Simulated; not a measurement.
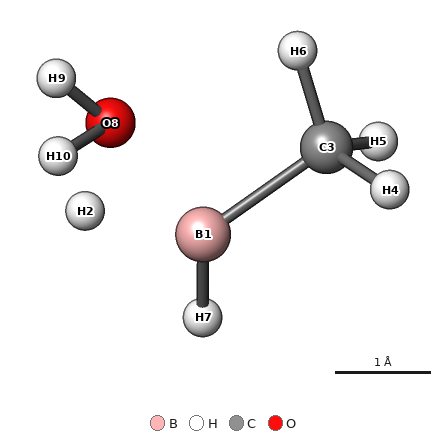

Fig. 1: The input geometry (ball-and-stick view, seen at a tilt; atoms are numbered from 1 in the order of the input).

CH$_{7}$BO: geometry relaxation

System: CH$_{7}$BO.
Method: RKS PBE0/def2-SVP.

The input holds or restrains some coordinates. It belongs to a series of runs on one base structure; here: pulled along the bonds that form and break, towards end B. Figures and captions count atoms from 1; the log counts them from 0 in places.

Output:
```
The last accepted step is kept in [file] (removed where the run ends without a failure and the disk answers)
Engine: dft, x86_64-unknown-linux-gnu
Functional definition: PBE0
  parameter a = 0.25
  parameter kappa = 0.804
  parameter beta = 0.06672455060314922
  exchange = (1 - a)*pbe_x(kappa = kappa, mu = beta*pi^2/3) + a*exact_x
  correlation = pbe_c(beta = beta)
855 factors; integrals over basis functions are off by at most 3.5e-4 eV
mean field evaluation 1: about -3855.9826 eV, gradient 5.4e1 eV
mean field evaluation 2: about -3847.6583 eV, gradient 8.3e1 eV
mean field evaluation 4: about -3862.2015 eV, gradient 3.0e0 eV
mean field evaluation 8: about -3862.2261 eV, gradient 2.0e-2 eV
mean field -3862.22605349 eV, -141.9341895550 hartree, gradient 4.5e-5 eV, S^2 0.000000; 0 other end points of the search recorded, 0 dependent functions left out
the calculation of the forces begins
reference -3862.22607681 eV, -141.9341904118 hartree; 13, 13 occupied and 64, 64 virtual orbitals, 855 factors
relax step   1: F+E_penalty+E_count = -3862.22605349 eV  Δ(F+E_penalty+E_count) = +0.000e0 eV  max|allowed force component| = 4.291e0 eV/Å  E_restraint = 26.47214069 eV  max|allowed force component, restraints' pulls added| = 2.636e1 eV/Å  Δτ_max = 0.0000 Å  (24 SCF iters, accepted)
  distance B 0 - O 7 = 1.7100 Å
  distance H 9 - H 1 = 0.8614 Å
  distance B 0 - H 1 = 1.5400 Å
  distance H 9 - O 7 = 1.2552 Å
these checks for a lower state are left out or cut short: starts, cluster_reference, orbital_swaps, neighbouring_geometries, increment
855 factors; integrals over basis functions are off by at most 8.7e-4 eV
mean field evaluation 16: about -3863.5538 eV, gradient 2.3e0 eV
mean field -3863.57415574 eV, -141.9837313990 hartree, gradient 8.9e-6 eV, S^2 0.000000; 0 other end points of the search recorded, 0 dependent functions left out
[... from here on the field's lines of each further geometry are left out, up to the last ...]
relax step   2: F+E_penalty+E_count = -3863.57415574 eV  Δ(F+E_penalty+E_count) = -1.348e0 eV  max|allowed force component| = 5.718e0 eV/Å  E_restraint = 11.83150752 eV  max|allowed force component, restraints' pulls added| = 1.734e1 eV/Å  Δτ_max = 0.1949 Å  (33 SCF iters, accepted)
relax step   3: F+E_penalty+E_count = -3865.00656373 eV  Δ(F+E_penalty+E_count) = -1.432e0 eV  max|allowed force component| = 4.785e0 eV/Å  E_restraint = 3.15690340 eV  max|allowed force component, restraints' pulls added| = 9.508e0 eV/Å  Δτ_max = 0.1941 Å  (28 SCF iters, accepted)
relax step   4: F+E_penalty+E_count = -3866.21752120 eV  Δ(F+E_penalty+E_count) = -1.211e0 eV  max|allowed force component| = 3.485e0 eV/Å  E_restraint = 0.21682928 eV  max|allowed force component, restraints' pulls added| = 3.514e0 eV/Å  Δτ_max = 0.1949 Å  (28 SCF iters, accepted)
relax step   5: F+E_penalty+E_count = -3866.56979700 eV  Δ(F+E_penalty+E_count) = -3.523e-1 eV  max|allowed force component| = 1.931e0 eV/Å  E_restraint = 0.10585479 eV  max|allowed force component, restraints' pulls added| = 1.758e0 eV/Å  Δτ_max = 0.2000 Å  (27 SCF iters, accepted)
relax step   6: F+E_penalty+E_count = -3866.91448800 eV  Δ(F+E_penalty+E_count) = -3.447e-1 eV  max|allowed force component| = 1.275e0 eV/Å  E_restraint = 0.07967250 eV  max|allowed force component, restraints' pulls added| = 1.245e0 eV/Å  Δτ_max = 0.1992 Å  (27 SCF iters, accepted)
relax step   7: F+E_penalty+E_count = -3867.18921510 eV  Δ(F+E_penalty+E_count) = -2.747e-1 eV  max|allowed force component| = 1.881e0 eV/Å  E_restraint = 0.06056197 eV  max|allowed force component, restraints' pulls added| = 8.031e-1 eV/Å  Δτ_max = 0.1995 Å  (28 SCF iters, accepted)
relax step   8: F+E_penalty+E_count = -3867.28370212 eV  Δ(F+E_penalty+E_count) = -9.449e-2 eV  max|allowed force component| = 1.821e0 eV/Å  E_restraint = 0.06438406 eV  max|allowed force component, restraints' pulls added| = 4.936e-1 eV/Å  Δτ_max = 0.1918 Å  (26 SCF iters, accepted)
relax step   9: F+E_penalty+E_count = -3867.30605727 eV  Δ(F+E_penalty+E_count) = -2.236e-2 eV  max|allowed force component| = 1.807e0 eV/Å  E_restraint = 0.06503716 eV  max|allowed force component, restraints' pulls added| = 2.134e-1 eV/Å  Δτ_max = 0.0872 Å  (23 SCF iters, accepted)
relax step  10: F+E_penalty+E_count = -3867.32515806 eV  Δ(F+E_penalty+E_count) = -1.910e-2 eV  max|allowed force component| = 1.539e0 eV/Å  E_restraint = 0.08497080 eV  max|allowed force component, restraints' pulls added| = 5.539e-1 eV/Å  Δτ_max = 0.1440 Å  (22 SCF iters, rejected (line search))
the calculation of the forces begins
reference -3867.31771664 eV, -142.1213047244 hartree; 13, 13 occupied and 64, 64 virtual orbitals, 855 factors
relax step  11: F+E_penalty+E_count = -3867.31769328 eV  Δ(F+E_penalty+E_count) = -1.164e-2 eV  max|allowed force component| = 1.802e0 eV/Å  E_restraint = 0.06490306 eV  max|allowed force component, restraints' pulls added| = 1.258e-1 eV/Å  Δτ_max = 0.0699 Å  (22 SCF iters, accepted)
```

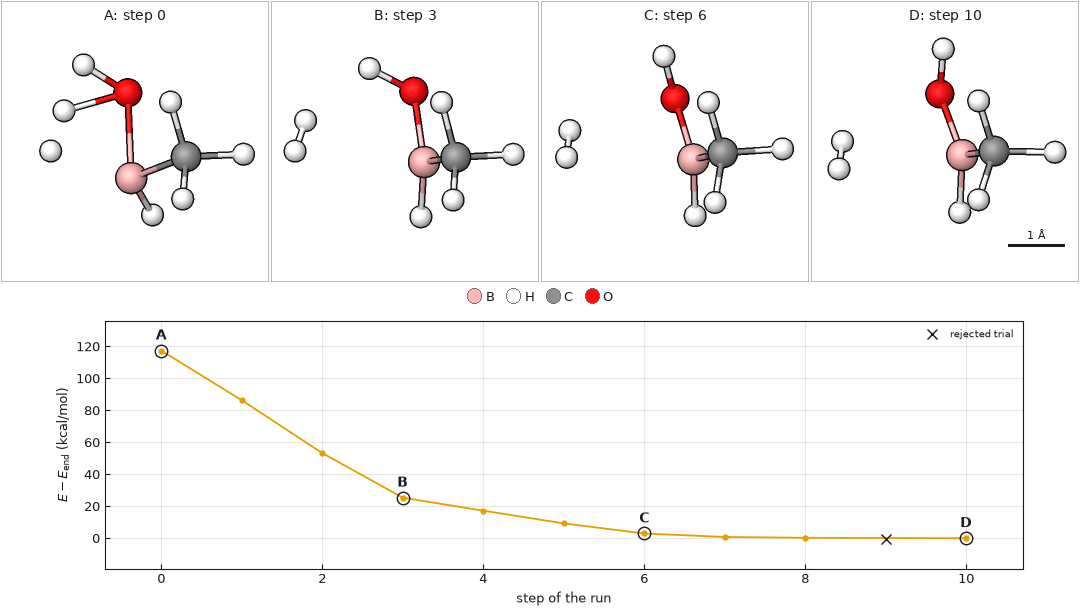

Fig. 2: Frames of the restrained relaxation (ball-and-stick view, seen at a tilt) above the curves, on which the letters mark them (the first geometry is step 0 here and step 1 in the log).

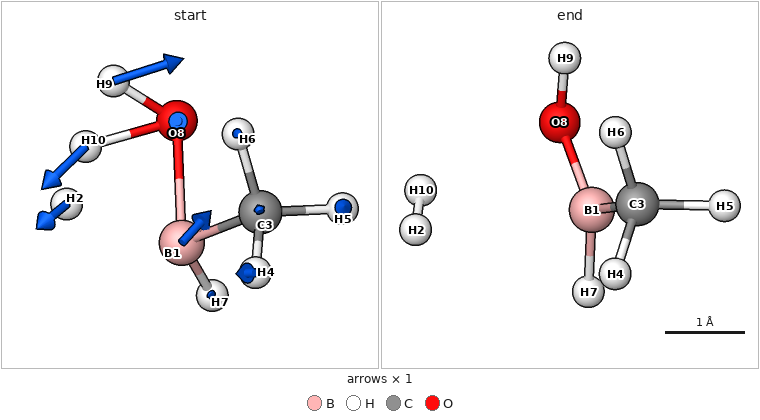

Fig. 3: Before (left) and after (right) the restrained relaxation, at one scale (ball-and-stick view, seen at a tilt). The blue arrows give the displacements, at true length. H9 moves most after the best rigid fit: 0.96 Å. By element the largest moves are H 0.96 Å, B 0.65 Å, O 0.32 Å, C 0.12 Å. Among the contacts that change: O8–H10 1.255 → 2.218 Å, B1–O8 1.710 → 1.380 Å, H2–H10 0.861 → 0.718 Å, O8–H9 1.010 → 0.965 Å. Among the angles that change: C3–B1–O8 96.8° → 123.5°, H7–B1–O8 101.3° → 114.1°, B1–C3–H6 109.5° → 114.6°. The energy falls by 117.4 kcal/mol in 10 geometry steps. Largest force component: 4.3 eV/Å at the start, 1.8 eV/Å at the end. The line search rejected the trial step at point 9 (counted from 0) and went back. (Atoms are counted from 1 in the order of the input.)

```
  distance B 0 - O 7 = 1.3804 Å
  distance H 9 - H 1 = 0.7177 Å
  distance B 0 - H 1 = 2.3977 Å
  distance H 9 - O 7 = 2.2181 Å
855 factors; integrals over basis functions are off by at most 4.2e-4 eV
mean field -3867.31769328 eV, -142.1213038661 hartree, gradient 2.9e-5 eV, S^2 0.000000; 1 other end points of the search recorded, 0 dependent functions left out
the calculation of the forces begins
reference -3867.31771664 eV, -142.1213047244 hartree; 13, 13 occupied and 64, 64 virtual orbitals, 855 factors
Total energy: -3867.31771664 eV, -142.1213047244 hartree
Atom 0 at    -0.023274     0.598948    -0.246030 Å, force    -0.176939     0.864140     0.267888 eV/Å
Atom 1 at     0.179504    -0.557855     1.844347 Å, force     0.503681    -1.802455     0.061240 eV/Å
Atom 2 at     1.383148     0.082302    -0.713941 Å, force     0.039439     0.019288    -0.012396 eV/Å
Atom 3 at     1.444564    -1.017057    -0.684611 Å, force     0.005399     0.013189     0.010832 eV/Å
Atom 4 at     1.513413     0.364961    -1.775380 Å, force    -0.009477    -0.019232     0.011079 eV/Å
Atom 5 at     2.236169     0.501086    -0.153383 Å, force    -0.031699    -0.005785    -0.030041 eV/Å
Atom 6 at    -1.052916     0.028437    -0.539311 Å, force     0.044440     0.003535    -0.000583 eV/Å
Atom 7 at    -0.210027     1.780219     0.443252 Å, force     0.158005    -0.454766    -0.633493 eV/Å
Atom 8 at     0.622828     2.222919     0.647248 Å, force    -0.054574    -0.036100    -0.028373 eV/Å
Atom 9 at    -0.026210     0.126540     1.910008 Å, force    -0.478274     1.418185     0.353846 eV/Å
Dipole moment:     0.399395     0.064830     0.024636 e Å
```

Trajectory as extended XYZ (Å, eV, eV/Å), 11 frames, from step=1 to step=11:
```
10
Properties=species:S:1:pos:R:3:forces:R:3 step=1 energy=-3862.22605
B     0.0000    0.0000    0.0000    1.7535   4.0349   0.9130
H     0.0000    0.0000    1.5400   -0.1874  -4.2915  -0.0078
C     1.3856    0.0000   -0.8000   -0.0349  -1.6888   1.0273
H     1.7152   -1.0462   -0.9702    0.2967   0.2845  -0.3392
H     1.2491    0.5080   -1.7774   -0.1782  -0.1218   0.3234
H     2.1552    0.5381   -0.2082   -0.1510  -0.2897  -0.3440
H    -1.0305    0.0000   -0.5950   -0.7192  -1.0079   0.5304
O     0.0766    1.6210    0.5392   -0.1582   2.0990   0.9805
H     0.4753    1.6492    1.4668    2.0297   3.9505  -1.9842
H     0.0407    0.8604    1.5370   -2.6508  -2.9692  -1.0995
10
Properties=species:S:1:pos:R:3:forces:R:3 step=2 energy=-3863.57416
B     0.0154    0.1224   -0.1201    1.3610   5.7178   0.2762
H    -0.0014   -0.0382    1.7311   -0.0764  -2.3640   1.0553
C     1.3997   -0.0106   -0.8059    0.3492  -1.5922   0.8909
H     1.7197   -1.0491   -0.9747    0.2616  -0.0008  -0.4006
H     1.2511    0.5054   -1.7754   -0.0693  -0.0613   0.1529
H     2.1558    0.5345   -0.2117   -0.0777  -0.1765  -0.3249
H    -1.0497   -0.0108   -0.6001   -0.8456  -1.1351   0.3798
O     0.0874    1.6721    0.4276    0.4595  -0.3135   1.9375
H     0.4777    1.6791    1.4117   -0.1707   1.8721  -4.2314
H     0.0115    0.7258    1.6497   -1.1916  -1.9465   0.2643
10
Properties=species:S:1:pos:R:3:forces:R:3 step=3 energy=-3865.00656
B     0.0320    0.2810   -0.2307    0.3980   4.7846   0.3451
H    -0.0060   -0.0800    1.8749   -0.0223  -4.0322   1.2304
C     1.4095   -0.0249   -0.8014    0.4975  -0.8765   0.2732
H     1.7219   -1.0538   -0.9783    0.1012  -0.2807  -0.3110
H     1.2521    0.5015   -1.7719    0.2317  -0.1296   0.1005
H     2.1561    0.5333   -0.2160    0.1153  -0.1165  -0.2958
H    -1.0608   -0.0267   -0.5942   -0.2997  -0.6745   0.2386
O     0.1106    1.7091    0.3212    0.2347  -1.5685   2.6940
H     0.4574    1.6906    1.3326   -0.7287   0.9969  -4.6258
H    -0.0056    0.6002    1.7959   -0.5276   1.8969   0.3507
10
Properties=species:S:1:pos:R:3:forces:R:3 step=4 energy=-3866.21752
B     0.0425    0.4466   -0.3037   -0.0587   1.2311   0.2735
H    -0.0110   -0.1695    1.9799    0.0992  -3.4850   0.4452
C     1.4200   -0.0341   -0.7963   -0.0983   0.0673   0.0315
H     1.7152   -1.0648   -0.9835   -0.1336  -0.2928  -0.1201
H     1.2698    0.4949   -1.7710    0.4628  -0.1523  -0.0511
H     2.1698    0.5290   -0.2274    0.3460  -0.1056  -0.2325
H    -1.0558   -0.0308   -0.5799    0.3337   0.1261   0.0651
O     0.1148    1.7347    0.2721   -1.1666  -0.4655  -0.6848
H     0.4304    1.7089    1.1719    0.5183   0.4861  -0.2082
H    -0.0285    0.5157    1.9700   -0.3029   2.5906   0.4816
10
Properties=species:S:1:pos:R:3:forces:R:3 step=5 energy=-3866.56980
B     0.0169    0.5147   -0.2828    0.1903   0.9310   0.1995
H     0.1169   -0.3103    1.9502    0.4030  -1.9313   0.5436
C     1.3961   -0.0250   -0.7394   -0.1035   0.3576  -0.1492
H     1.6459   -1.0808   -0.8693   -0.1660  -0.1493  -0.0132
H     1.3017    0.4496   -1.7518    0.3766  -0.2453   0.0867
H     2.1786    0.5336   -0.2082    0.2787  -0.1538  -0.1370
H    -1.0538    0.0031   -0.5509    0.0495   0.1316  -0.0781
O     0.0391    1.8208    0.2420   -0.7293  -0.6859   0.3786
H     0.4632    1.8486    1.1153    0.2152   0.3818  -0.8953
H    -0.0374    0.3760    1.8272   -0.5145   1.3636   0.0644
10
Properties=species:S:1:pos:R:3:forces:R:3 step=6 energy=-3866.91449
B    -0.0108    0.5478   -0.2648   -0.0177   0.4888  -0.2562
H     0.1578   -0.3941    1.9388    0.3104  -1.2749   0.3204
C     1.3799   -0.0067   -0.7069   -0.0641   0.5739  -0.2083
H     1.5887   -1.0752   -0.8362   -0.1667  -0.0265   0.0927
H     1.3481    0.4611   -1.7261    0.2353  -0.2916   0.1481
H     2.1894    0.5167   -0.1784    0.2479  -0.1842  -0.0173
H    -1.0523   -0.0039   -0.5870    0.0906   0.2669   0.0066
O    -0.0796    1.8350    0.2556    0.0143  -0.7453   0.9174
H     0.5742    1.9440    0.9802   -0.2693   0.2962  -1.1668
H    -0.0283    0.3059    1.8570   -0.3808   0.8966   0.1635
10
Properties=species:S:1:pos:R:3:forces:R:3 step=7 energy=-3867.18921
B    -0.0158    0.5319   -0.2838   -0.7274   1.3135   0.1978
H     0.2047   -0.3968    1.9267    0.5760  -1.8813   0.0798
C     1.3965    0.0342   -0.7081    0.1061   0.0991  -0.0564
H     1.4793   -1.0510   -0.8408    0.0602  -0.0813   0.0142
H     1.4471    0.4824   -1.7201    0.1469  -0.1263  -0.1382
H     2.2691    0.4310   -0.1555   -0.2168  -0.1095   0.0257
H    -1.0693    0.0393   -0.6591    0.3276  -0.1435  -0.0208
O    -0.2269    1.7441    0.3548    0.8812  -0.5698   0.0901
H     0.5915    2.0348    0.8076   -0.5976   0.0497  -0.5829
H    -0.0091    0.2806    2.0103   -0.5562   1.4493   0.3906
10
Properties=species:S:1:pos:R:3:forces:R:3 step=8 energy=-3867.28370
B    -0.0601    0.5897   -0.2772    0.3330   0.8415   0.3385
H     0.2379   -0.4879    1.8507    0.4696  -1.8207  -0.0472
C     1.3613    0.0568   -0.7008   -0.1085   0.2722  -0.2004
H     1.4451   -1.0375   -0.7498   -0.1169  -0.0632   0.0403
H     1.5246    0.4178   -1.7383    0.0189  -0.0694   0.0928
H     2.1874    0.4436   -0.0899    0.1299   0.0644   0.0652
H    -1.0559    0.0441   -0.6563   -0.3643  -0.0940   0.0130
O    -0.2396    1.7547    0.4439    0.1335  -0.5397  -0.8501
H     0.6097    2.1572    0.6610   -0.0591   0.0290   0.0526
H     0.0565    0.1921    1.9888   -0.4361   1.3800   0.4954
10
Properties=species:S:1:pos:R:3:forces:R:3 step=9 energy=-3867.30606
B    -0.0418    0.5876   -0.2566    0.0048   1.1147   0.0415
H     0.2391   -0.5223    1.8530    0.5731  -1.8074   0.0522
C     1.3701    0.0769   -0.7149    0.0608  -0.1250   0.1149
H     1.4250   -1.0233   -0.7042    0.0216   0.0016   0.0062
H     1.5389    0.3759   -1.7650   -0.0618   0.0220  -0.0056
H     2.2073    0.4754   -0.1183    0.0082   0.0061  -0.0324
H    -1.0651    0.0421   -0.5993   -0.0522  -0.0521   0.0754
O    -0.2217    1.7731    0.4277   -0.0468  -0.5602  -0.5402
H     0.6071    2.1925    0.6821    0.0401  -0.0097  -0.0762
H     0.0085    0.1527    1.9276   -0.5478   1.4098   0.3643
10
Properties=species:S:1:pos:R:3:forces:R:3 step=10 energy=-3867.32516 accepted=F
B    -0.0180    0.6218   -0.2348   -0.2650   0.6811   0.4272
H     0.1685   -0.6163    1.8227    0.4499  -1.5390   0.1748
C     1.3842    0.0923   -0.7022    0.0918  -0.0212  -0.1378
H     1.4432   -1.0084   -0.6326    0.0033   0.1178   0.0043
H     1.5076    0.3350   -1.7766   -0.0092  -0.0335   0.0848
H     2.2450    0.5294   -0.1639   -0.0928  -0.0284  -0.0589
H    -1.0537    0.0166   -0.4594    0.1802   0.1598  -0.0984
O    -0.1971    1.8160    0.4348    0.2303  -0.4340  -0.5772
H     0.6360    2.2707    0.6227   -0.1594  -0.1174  -0.0840
H    -0.0484    0.0735    1.8216   -0.4289   1.2149   0.2652
10
Properties=species:S:1:pos:R:3:forces:R:3 step=11 energy=-3867.31769
B    -0.0233    0.5989   -0.2460   -0.1769   0.8641   0.2679
H     0.1795   -0.5579    1.8443    0.5037  -1.8025   0.0612
C     1.3831    0.0823   -0.7139    0.0394   0.0193  -0.0124
H     1.4446   -1.0171   -0.6846    0.0054   0.0132   0.0108
H     1.5134    0.3650   -1.7754   -0.0095  -0.0192   0.0111
H     2.2362    0.5011   -0.1534   -0.0317  -0.0058  -0.0300
H    -1.0529    0.0284   -0.5393    0.0444   0.0035  -0.0006
O    -0.2100    1.7802    0.4433    0.1580  -0.4548  -0.6335
H     0.6228    2.2229    0.6472   -0.0546  -0.0361  -0.0284
H    -0.0262    0.1265    1.9100   -0.4783   1.4182   0.3538
```

This output came from the following input.

The input:
```yaml
crystal:
  periodic: [false, false, false]
  atoms:
    - { symbol: B, position_ang: [0.0, 0.0, 0.0] }
    - { symbol: H, position_ang: [0.0, 0.0, 1.54] }
    - { symbol: C, position_ang: [1.3856, 0.0, -0.8] }
    - { symbol: H, position_ang: [1.7152, -1.0462, -0.9702] }
    - { symbol: H, position_ang: [1.2491, 0.508, -1.7774] }
    - { symbol: H, position_ang: [2.1552, 0.5381, -0.2082] }
    - { symbol: H, position_ang: [-1.0305, 0.0, -0.595] }
    - { symbol: O, position_ang: [0.0766, 1.621, 0.5392] }
    - { symbol: H, position_ang: [0.4753, 1.6492, 1.4668] }
    - { symbol: H, position_ang: [0.0407, 0.8604, 1.537] }
basis:
  gaussian: { orbitals: def2-SVP }
hamiltonian:
  xc: pbe0
relax:
  f_tol: 0.15
  max_steps: 25
  restrain:
    - { distance: [0, 7], at: 1.41, k: 30.0 }
    - { distance: [9, 1], at: 0.66, k: 30.0 }
    - { distance: [0, 1], at: 2.39, k: 30.0 }
    - { distance: [9, 7], at: 2.21, k: 30.0 }
```

Command:
```bash
dft run input.yaml --threads 1 --pin off --max-ram 2048MiB --backend cpu --events-out ev --progress --plain --runs-dir out
```

Results in brief:

| quantity | value |
| --- | --- |
| outcome | converged under the restraints of the input |
| total energy | −3867.3177 eV |
| mean-field energy | −3867.3177 eV |
| largest force (length of the vector) at the end, held atoms and coordinates included | 1.873 eV/Å |
| hardware | 1 thread of Intel Xeon (Sapphire Rapids), 32 GiB of memory available, shared host |
| wall time | 22 s |
| peak memory | 0.16 GiB |
